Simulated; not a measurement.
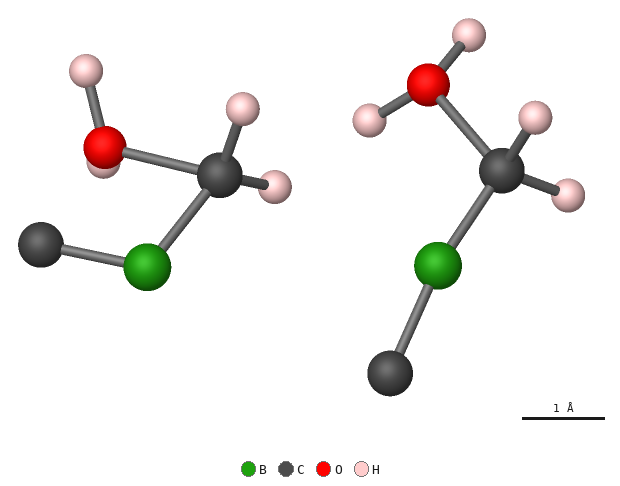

Two geometries of C2H4BO (charge +1), drawn at one scale. One is the start of a relaxation, the other its converged end. The picture is a ball-and-stick view, seen from a free direction.

Method: RKS PBE-D4/def2-SVP. (force threshold 0.03 eV/Å; at most 250 steps)

Q: Which geometry has the lower energy?

A: The right one is the relaxed one. The atom that moves furthest after the best rigid fit is a C atom (1.80 Å). Largest moves by element: C 1.80 Å, H 1.34 Å, O 0.84 Å, B 0.24 Å. Among the contacts that change: C–O 1.616 → 3.977 Å, B–O 1.892 → 2.605 Å, B–C 1.377 → 1.500 Å, C–O 1.551 → 1.620 Å. Among the angles between lasting bonds that change: C–B–C 109.0° → 169.0°, B–C–O 75.6° → 113.1°, B–C–H 122.0° → 112.6°. Among other motions, groups turn about C–O by about 65°. Over 20 accepted moves (21 points after the start) the energy falls by 2.855 eV. The largest force component goes from 6.8 to 0.027 eV/Å. The line search rejected the trial step at point 18 of the run, counted from 0. Cost: 26 s on 2 threads of Intel Xeon Platinum 8259CL @ 2.50GHz, with other jobs on the host.
